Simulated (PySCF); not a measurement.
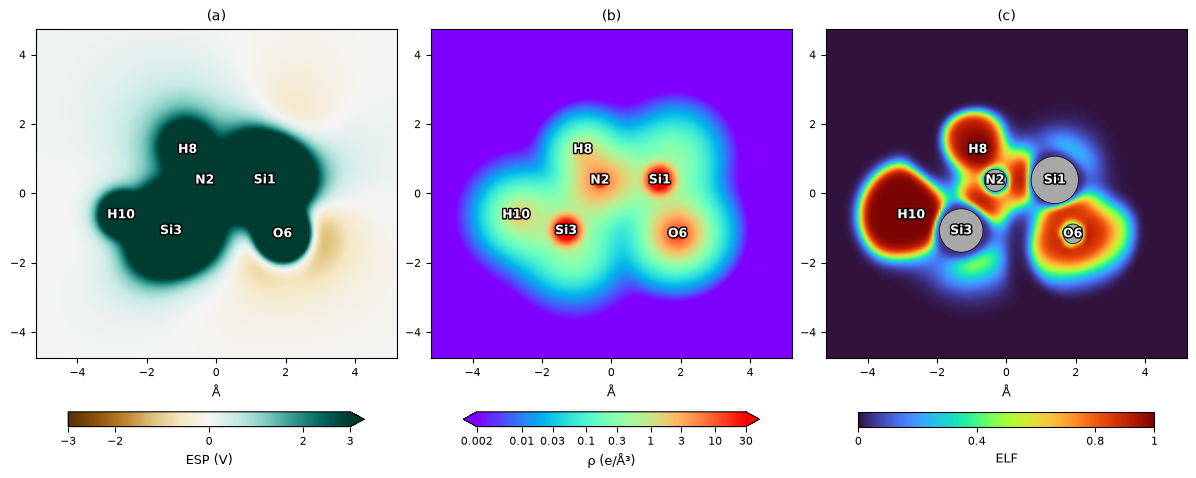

*FH₉N₂OSi₃ (SMILES O[Si](F)(N[SiH3])N[SiH3]). (a) electrostatic potential; (b) total electron density; (c) ELF on the plane of atoms N2, Si3 and H10. Grey discs cover the atomic cores in the ELF map.*

Geometry: PBE0-D3(BJ)/def2-SVP.

Method: PySCF 2.14.0, PBE0/pcSseg-1, SCF density, gas phase, non-relativistic.

Input

```
{"job": {"kind": "nmr", "xc": "PBE0", "basis": "pcSseg-1"}, "charge": 0, "multiplicity": 1}
Si    -0.594323    -0.794836    -0.748530
N      1.020238    -0.313721    -0.429496
Si     1.752711     1.165790    -1.012525
N     -1.465713    -0.816668     0.715726
Si    -0.862954    -0.149658     2.215865
O     -1.239306     0.271337    -1.831256
F     -0.637681    -2.264539    -1.439069
H      1.624365    -0.944364     0.089132
H      1.014008     2.372675    -0.540057
H      3.147471     1.196923    -0.480958
H      1.809294     1.215970    -2.506579
H     -2.417986    -1.168690     0.718149
H     -0.506130     1.295979     2.098907
H     -1.954551    -0.301797     3.223820
H      0.345290    -0.880195     2.708851
H     -1.046316     0.112724    -2.760227
```

Run with:

```sh
OMP_NUM_THREADS=1 python cluster_run.py task.json out
```

Describe what can be read from this map.

Atoms in the plane: Si, N, O and H. Si–O (1.65 Å): ρ is about 1.1 e/Å³ halfway; the ELF peaks at about 0.85 between the atoms (a shared but strongly polarised pair). Si–N (1.71 Å): the density is about 1.1 e/Å³ at the midpoint; the ELF peaks at about 0.90 between the atoms; a shared but strongly polarised pair. Si–N (1.75 Å): ρ at the midpoint is about 1 e/Å³; the ELF peaks at about 0.90 between the atoms (a shared but strongly polarised pair). N–H (1.02 Å): the density is about 2.7 e/Å³ at the midpoint; the ELF climbs to about 1 towards the hydrogen, as it does in any bond to H; an ordinary covalent bond to hydrogen. Si–H (1.49 Å): ρ at the midpoint is about 0.78 e/Å³; the ELF climbs to about 1 towards the hydrogen. The ELF also peaks beside O6, away from the bonds: lone-pair regions. Outside the dense part of the molecule the potential is most negative (−1.2 V) near O6.

Timing: the PBE0/pcSseg-1 NMR shielding run behind this (16 atoms in its input) took 39 s of wall time on one thread of Arm Neoverse V1, with a peak memory of 0.95 GiB. The host was shared with other jobs, which can slow a run.
